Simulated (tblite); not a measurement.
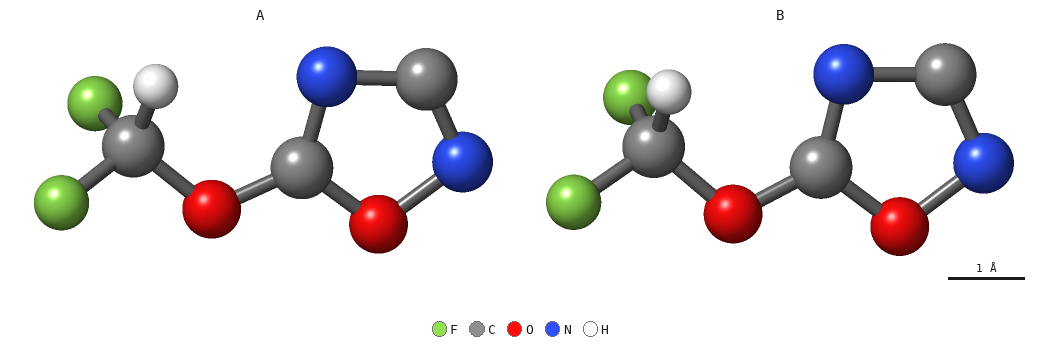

Two geometries of C3HF2N2O2 (multiplicity 2), drawn at one scale. One is the start of a relaxation, the other its converged end. Style: ball-and-stick. Shown at a tilt.

All numbers below come from GFN2-xTB geometry optimisation, gas phase in tblite 0.8.0. 

> Which one is relaxed?

Structure A is the relaxed one. Over 51 geometry steps the energy falls by 0.213 eV. The atom that moves furthest after the best rigid fit is an F atom (0.23 Å). By element the largest moves are F 0.23 Å, H 0.19 Å, C 0.14 Å, O 0.14 Å, N 0.08 Å. Some distances before and after: C–N 1.341 → 1.278 Å, C–N 1.379 → 1.341 Å, C–O 1.363 → 1.329 Å, C–O 1.413 → 1.384 Å. Among the angles between lasting bonds that change: C–O–C 112.3° → 116.1°, O–C–O 115.6° → 118.1°.

The GFN2-xTB geometry optimisation behind this (10 atoms in its input) needed 0.15 s of wall time on one thread of AMD EPYC 9R45, with a peak memory of 0.18 GiB. The host was shared, so the time is rough.
